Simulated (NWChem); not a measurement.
**NClO (SMILES O=NCl): levels of theory compared**

We compute a comparison of 6 runs (HF/3-21G, HF/def2-SVP, B3LYP/6-31G*, PBE/cc-pVDZ, CCSD(T)/6-31G*, CCSD(T)/cc-pVTZ) of NClO. 

The calculation is run with NWChem 7.3.0.

1 further run of the same task is left out (set aside as unsound or not needed). Runs told in other sessions of the task aren't counted.

## Step 1: Starting point

The species is NClO (3 atoms), meant as a singlet with charge 0. As SMILES, `O=NCl`. Geometry: relaxed at PBE0-D4/def2-TZVP.

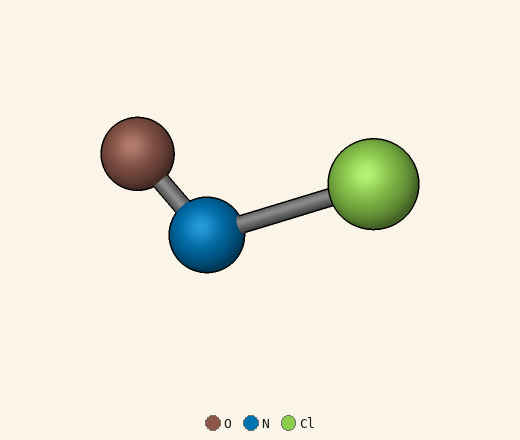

Viewed from a chosen angle; oxygen brown, nitrogen blue, chlorine green.

## Step 2: Energy and forces at HF/3-21G (run 1)

The input, nw.nw:

```
start nw
title "ClNO gradient"
memory stack 880 mb heap 220 mb global 1100 mb
charge 0

geometry noautosym nocenter noautoz
   O        1.000080      -0.338330       0.513880
   N        0.052050      -0.599550      -0.035840
   Cl      -1.052130       0.937900      -0.478040
end

basis "ao basis" spherical bse
   * library 3-21G
end

scf
   thresh 1e-08
   maxiter 80
   noprint "final vectors analysis"
end

task scf gradient
```

The run is started by

```sh
$ nwchem nw.nw > nw.out
```

The log of the run:

```text
[...]
  functions       =    31
[...]
  wavefunction    = RHF
[...]
         Total SCF energy =   -585.750954732418
      One-electron energy =   -979.197250314753
      Two-electron energy =    307.196826872692
 Nuclear repulsion energy =     86.249468709643
        Time for solution =      0.6s
[...]
                         RHF ENERGY GRADIENTS
    atom               coordinates                        gradient
                 x          y          z           x          y          z
   1 O       1.889877  -0.639351   0.971092   -0.019383  -0.009695  -0.011707
   2 N       0.098360  -1.132985  -0.067728    0.012396   0.023163   0.009311
   3 Cl     -1.988237   1.772374  -0.903365    0.006987  -0.013468   0.002396
[...]
```

Wall time 1.4 s (1 thread of Intel Xeon 6975P-C (Granite Rapids), shared host); peak memory 0.1 GiB.

## Step 3: Energy and forces at HF/def2-SVP (run 2)

The input, clno.nw:

```
start clno
title "ClNO gradient"
memory 2200 mb

geometry units angstroms noautosym nocenter noautoz
O        1.000080      -0.338330       0.513880
N        0.052050      -0.599550      -0.035840
Cl      -1.052130       0.937900      -0.478040
end

basis spherical bse
O library def2-SVP
N library def2-SVP
Cl library def2-SVP
end

scf
thresh 1e-08
maxiter 80
print low
end

task scf gradient
```

The run is started by

```sh
$ nwchem clno.nw > clno.out
```

The log of the run:

```text
[...]
  functions       =    46
[...]
  wavefunction    = RHF
[...]
         Total SCF energy =   -588.441984451192
      One-electron energy =   -982.703404082043
      Two-electron energy =    308.011950921209
 Nuclear repulsion energy =     86.249468709643
        Time for solution =      1.6s
[...]
                         RHF ENERGY GRADIENTS
    atom               coordinates                        gradient
                 x          y          z           x          y          z
   1 O       1.889877  -0.639351   0.971092    0.050033   0.009697   0.028572
   2 N       0.098360  -1.132985  -0.067728   -0.042658  -0.016455  -0.025241
   3 Cl     -1.988237   1.772374  -0.903365   -0.007375   0.006758  -0.003331
 Task  times  cpu:        2.2s     wall:        2.2s
 Total times  cpu:        2.2s     wall:        2.2s
```

Wall time 2.7 s (1 thread of Intel Xeon 6975P-C (Granite Rapids), shared host); peak memory 0.1 GiB.

Run 3 isn't shown in full; the table further down has it.

## Step 4: Energy and gradient at PBE/cc-pVDZ (run 4)

The input, clno.nw:

```
start clno
title "ClNO gradient"
memory total 2200 mb
charge 0

geometry noautosym nocenter noautoz
  O      1.000080    -0.338330     0.513880
  N      0.052050    -0.599550    -0.035840
  Cl    -1.052130     0.937900    -0.478040
end

basis spherical bse
  * library cc-pVDZ
end

dft
  xc xpbe96 cpbe96
  grid xfine
  convergence energy 1e-08
  iterations 100
  mulliken
end

task dft gradient
```

The run is started by

```sh
$ nwchem clno.nw > clno.out
```

The log of the run:

```text
[...]
          Wavefunction type:  closed shell.
          No. of atoms     :     3
          No. of electrons :    32
[...]
          Charge           :     0
          Spin multiplicity:     1
[...]
          AO basis - number of functions:    46
[...]
              XC Information
              --------------
          PerdewBurkeErnzerhof Exchange Functional  1.000
            Perdew 1991 LDA Correlation Functional  1.000 local
           PerdewBurkeErnz. Correlation Functional  1.000 non-local
[...]
 d= 0,ls=0.0,diis     1   -589.6383460388 -6.76D+02  6.73D-02  1.30D+00     1.1
[...]
 d= 0,ls=0.5,diis    39   -589.8027914231 -6.94D-09  1.48D-06  4.57D-08    28.4
         Total DFT energy =     -589.802791427824
      One electron energy =     -983.778592693401
           Coulomb energy =      351.027342140580
    Exchange-Corr. energy =      -43.301009584645
 Nuclear repulsion energy =       86.249468709643
[...]
      Total Density - Mulliken Population Analysis
     ---------------------------------------------
    Atom       Charge   Shell Charges
 -----------   ------   -------------------------------------------------------
    1 O    8     7.94   2.01  0.89  0.91  2.79  1.31  0.03
    2 N    7     6.93   2.01  0.91  0.92  2.09  0.91  0.09
    3 Cl  17    17.14   2.00  2.03  0.98  0.97  6.00  3.01  2.13  0.02
[...]
  wavefunction    = closed shell
                         DFT ENERGY GRADIENTS
    atom               coordinates                        gradient
                 x          y          z           x          y          z
   1 O       1.889877  -0.639351   0.971092   -0.051431  -0.011337  -0.029517
   2 N       0.098360  -1.132985  -0.067728    0.039568   0.025424   0.024506
   3 Cl     -1.988237   1.772374  -0.903365    0.011862  -0.014086   0.005012
[...]
```

Wall time 34 s (1 thread of Intel Xeon 6975P-C (Granite Rapids), shared host); peak memory 0.12 GiB.

Run 5 isn't shown in full; the table further down has it.

## Step 5: A single-point energy at CCSD(T)/cc-pVTZ (run 6)

The input, geom.nw:

```
start geom
title "ClNO"
memory total 2200 mb
charge 0
geometry units atomic noautosym nocenter noautoz
 O      1.88987730    -0.63935104     0.97109246
 N      0.09836024    -1.13298530    -0.06772778
 Cl    -1.98823755     1.77237413    -0.90336468
end
basis spherical bse
 * library cc-pVTZ
end
scf
 thresh 1e-08
 maxiter 80
end
ccsd
 freeze core 7
 maxiter 60
end
task ccsd(t) energy
```

The run is started by

```sh
$ nwchem geom.nw > geom.out
```

The log of the run:

```text
[...]
  functions       =    94
[...]
  wavefunction    = RHF
[...]
         Total SCF energy =   -588.769453032397
      One-electron energy =   -983.171966184963
      Two-electron energy =    308.153050647720
 Nuclear repulsion energy =     86.249462504847
        Time for solution =     35.6s
[...]
 Total MP2 energy:           -589.400763901921323
[...]
             energy      energy      error      ampl     ampl      Block
                                                time     time      time
[...]
 Total CCSD energy:           -589.407752333021563
[...]
 Total CCSD+T(CCSD) energy:           -589.445142521495086
[...]
 Total CCSD(T) energy:                -589.442739818846007
[...]
```

Run time: 2.8 min. Hardware: 1 thread of Intel Xeon 6975P-C (Granite Rapids), shared host; peak memory 0.25 GiB.

## Step 6: Overview of the runs

```csv
run,level,iteration cap,module,energy (Eh),largest force (eV/Å),wall time
1,HF/3-21G,80,scf,-585.750955,1.433,1.4 s
2,HF/def2-SVP,80,scf,-588.441984,3.004,2.7 s
3,B3LYP/6-31G* (spherical functions),100,dft,-590.077608,2.283,7.5 s
4,PBE/cc-pVDZ,100,dft,-589.802791,3.105,34 s
5,CCSD(T)/6-31G* (spherical functions),80,ccsd(t),-589.186860,–,13 s
6,CCSD(T)/cc-pVTZ,80,ccsd(t),-589.442740,–,2.8 min
```

## Step 7: Summary of results

| quantity | value |
| --- | --- |
| run 6: total energy | -589.44274 Eh |
| run 6: HOMO energy (Hartree–Fock orbitals) | -11.65 eV |
| run 6: LUMO energy (Hartree–Fock orbitals) | 1.28 eV |
| run 6: HOMO–LUMO gap (Hartree–Fock orbitals) | 12.93 eV |
| run 6: correlation energy (7 core orbitals frozen) | -673.3 mEh |
| run 6: (T) correction | -34.99 mEh |

In words: Totals of different functionals can't be ranked against each other. All runs together took 3.8 min, the longest 2.8 min.
